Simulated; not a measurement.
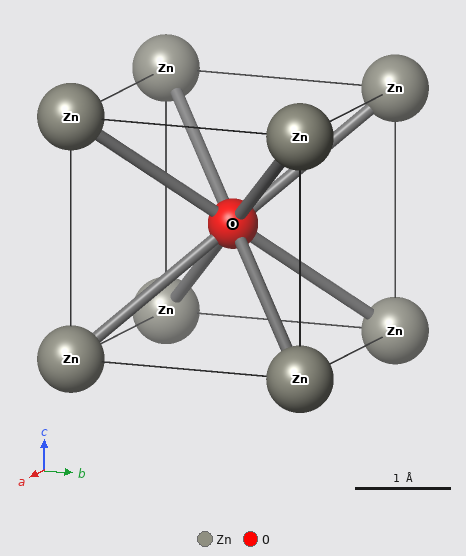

**Figure 1.** The input geometry (ball-and-stick view of the cell of the calculation, seen slightly off an axis). Near neighbours in the crystal (not all of them lie inside the picture): Zn has 8 O at 2.26 Å; O has 8 Zn at 2.26 Å.

## Run report: ZnO, single-point calculation

The run: single-point calculation of ZnO (Pm-3m, 2 atoms in the cell). Method and program: DFT PBEsol, scalar-relativistic, plane waves, PAW, no spin polarisation.

It belongs to a series of runs on one base structure; here: volume × 0.962 of the coarse rest volume.

## Input file
```yaml
crystal:
  lattice:
    - [2.6115, 0.0, 0.0]
    - [0.0, 2.6115, 0.0]
    - [0.0, 0.0, 2.6115]
  atoms:
    - { symbol: Zn, position: [0.0, 0.0, 0.0] }
    - { symbol: O, position: [0.5, 0.5, 0.5] }
basis:
  ecutwfc: 420
kpoints:
  mp_grid: { grid: [16, 16, 16] }
hamiltonian:
  xc: pbesol
scf:
  occupations: { method: fermi_dirac, width: 0.15 }
output:
  forces: true
  stress: true
  eigenvalues: true
```

Command:
```bash
dft run input.yaml --threads 1 --pin off --max-ram 1228MiB --backend cpu --events-out ev --progress --plain --runs-dir out
```

## The program's output
```
Engine: dft, x86_64-unknown-linux-gnu
Pseudopotentials: kind: paw
Pseudopotential: Zn, paw, valence charge 12, recommended cutoff 420 eV (normal), Zn.paw
Pseudopotential: O, paw, valence charge 6, recommended cutoff 420 eV (normal), O.paw
Functional definition: PBEsol
  exchange = pbesol_x
  correlation = pbesol_c
Crystal: 2 atoms, lattice volume = 17.810 Å³
Basis set: ecut = 420 eV, 365 PW (Γ), exchange–correlation on 36×36×36 points (8 copies of the dense FFT grid, shifted against one another)
Bands: 13, of which v1, the nominal top of the filled ones, is band 9 counted from 1 (8 counted from 0)
Symmetry: 48 space group operations
Space group: Pm-3m (ITA 221), of the structure as read, at distance tolerance 2.6e-5 Å
k-points: 165 of 4096
Non-local potential: Zn, projectors of the file, l = 0: 2, l = 1: 2, l = 2: 3, l = 3: 1
Non-local potential: O, projectors of the file, l = 0: 2, l = 1: 2, l = 2: 1
PAW form: soft (Blöchl's): semilocal exchange-correlation on the pseudo side does not see the compensation charge
PAW frozen core: Zn, regenerated for the run's functional, and the local potential with it (the file was generated under x = pbe(κ = 0.804, μ = 0.2195149727645171), c = pbe(β = 0.06672455060314922))
PAW frozen core: O, regenerated for the run's functional, and the local potential with it (the file was generated under x = pbe(κ = 0.804, μ = 0.2195149727645171), c = pbe(β = 0.06672455060314922))
PAW one-centre angular grid: Zn, 590 points (default); XC on 64 Gauss nodes
PAW one-centre angular grid: O, 110 points (default); XC on 64 Gauss nodes
Initial density: superposition of atomic densities (neutral atoms: chi_scale 0, normalization atom), corrected by the library's trained network
Initial wavefunctions: pseudopotential atomic-orbital guess
Functional: x = pbesol(κ = 0.804, μ = 0.12345679012345678), c = pbesol(β = 0.046)
SCF iter   1: F=—  HF=-3840.762564 eV  |F-HF|=—  |Δ(HF+E_count)|=         —  Δρ=1.53e-2  dr2=3.10e-2  ethr=1.77e-3  ⟨swp⟩=4.9  Hψ=10930  notcnv=0
preconditioner: auto → none  [insulator: Δε(μ)=0.453 eV  Ē_g=16.639 eV  σ=0.150 eV  W_gap=0.54  n_scr=6 (ndim 8)  ℏωp=37.3 eV  f_vac=0.000  D(μ)=0.05/eV (n_scr^D=0)  ε∞_Penn≈6.0]
SCF iter   2: F=—  HF=-3840.754857 eV  |F-HF|=—  |Δ(HF+E_count)|=   7.71e-3  Δρ=4.60e-3  dr2=3.67e-3  ethr=1.72e-4  ⟨swp⟩=1.6  Hψ=3837  notcnv=0
SCF iter   3: F=—  HF=-3840.754080 eV  |F-HF|=—  |Δ(HF+E_count)|=   7.77e-4  Δρ=1.65e-3  dr2=2.22e-4  ethr=2.04e-5  ⟨swp⟩=2.8  Hψ=3481  notcnv=0
SCF iter   4: F=—  HF=-3840.753960 eV  |F-HF|=—  |Δ(HF+E_count)|=   1.20e-4  Δρ=3.87e-4  dr2=7.24e-6  ethr=1.23e-6  ⟨swp⟩=2.0  Hψ=3303  notcnv=0
SCF iter   5: F=—  HF=-3840.753895 eV  |F-HF|=—  |Δ(HF+E_count)|=   6.55e-5  Δρ=3.19e-5  dr2=1.15e-7  ethr=4.02e-8  ⟨swp⟩=2.9  Hψ=3994  notcnv=0
SCF iter   6: F=-3840.753895 eV  HF=-3840.753895 eV  |F-HF|=2.01e-9  |Δ(HF+E_count)|=   2.04e-8  Δρ=4.04e-6  dr2=2.63e-9  ethr=5.56e-10  ⟨swp⟩=5.0  Hψ=9713  notcnv=0
SCF 1 converged in 6 iterations: F = -3840.753895 eV  dr2 = 2.63e-9
  greatest PAW one-centre occupation: 0.991 electrons in one spin orbital (limit 2), on the Zn atom at site 0 (counted from 0), in its partial waves of l = 2
SCF converged after 6 iterations
Free energy (F): -3840.753895 eV
Harris-Foulkes:  -3840.753895 eV  (|F-HF|=2.01e-9)
Internal energy: -3840.748476 eV  (E = F + TS)
E sigma→0 (E₀):  -3840.751185 eV
Entropy (-TS):   -0.005419 eV (-2.709 meV/atom)
Fermi energy:    12.416692 eV
--- Per-component energies (eV) ---
  E_band       = 101.956517
  E_kinetic    = 307.217107
  E_local      = -1582.415909  (includes V_loc(G=0)·N_el)
  E_nonlocal   = 669.587165
  E_hartree    = 646.922918
  E_xc         = -208.401437
  E_vxc        = -146.035103  (∫ρ·V_xc dr)
  E_paw        = -1948.100694  (= ΣΔE_a)
  E_vpaw       = -440.244567  (= ΣTr[D̂ρ^β])
  E_aug_tail   = 0.002130  (compensation charges beyond the density's cutoff)
  E_ewald      = -1726.392398
  E_core_change = 0.832643  (= ΣΔE_core)
  E_smearing   = -0.005419  (= −TS)
  E_closure    = -0.000000  (closes the sum)
  Σ components = -3840.753895   (vs F -3840.753895, Δ=0.00e0)
--- Forces (eV/Å), atoms counted from 1 ---
  atom   1  Zn    -0.00000000     0.00000000     0.00000000
  atom   2  O     -0.00000000    -0.00000000    -0.00000000
  max |Σ_I F_I| component: 2.63e-30 eV/Å
--- Stress (GPa, compression-positive) ---
        7.725839      -0.000000       0.000000
        0.000000       7.725839       0.000000
        0.000000       0.000000       7.725839
  P = ⅓ Tr σ = 7.7258 GPa (77.258 kbar)
--- Band table (eV; the first three rows and the last of 165) ---
  k-point 0: bands = ["-7.2735", "5.2038", "5.2038", "6.5140", "6.5140", "6.5140", "10.4638", "10.4638", "10.4638", "11.4890", "26.2282", "26.2282", "30.2955"]
  k-point 1: bands = ["-7.2273", "5.2103", "5.2104", "6.4786", "6.4786", "6.5156", "9.8095", "10.5227", "10.5227", "12.1017", "25.9272", "26.2838", "30.2316"]
  k-point 2: bands = ["-7.0923", "5.2058", "5.2286", "6.3822", "6.3822", "6.5201", "8.8486", "10.6860", "10.6860", "12.9744", "25.1615", "26.4494", "30.0353"]
  k-point 164: bands = ["-3.8450", "4.2961", "4.2961", "4.2961", "6.8303", "6.8303", "10.4775", "10.4775", "10.4775", "17.3342", "17.3342", "17.3342", "22.2739"]
```

## Key numbers

| quantity | value |
| --- | --- |
| outcome | converged |
| space group (tolerance 0.01 Å) | Pm-3m (221) |
| electrons treated | 18 |
| free energy | −3840.7539 eV |
| Fermi energy | 12.417 eV |
| gap on the k-point mesh | none (metallic) |
| pressure | 7.73 GPa |
| largest force (length of the vector) | under 0.001 eV/Å |
| hardware | 1 thread of Intel Xeon (Granite Rapids), 64 GiB of memory available, shared host |
| wall time | 1.7 s |
| peak memory | 0.42 GiB |

## Notes

The cell is under a pressure of 7.7 GPa at this level, so it is not at its equilibrium volume.
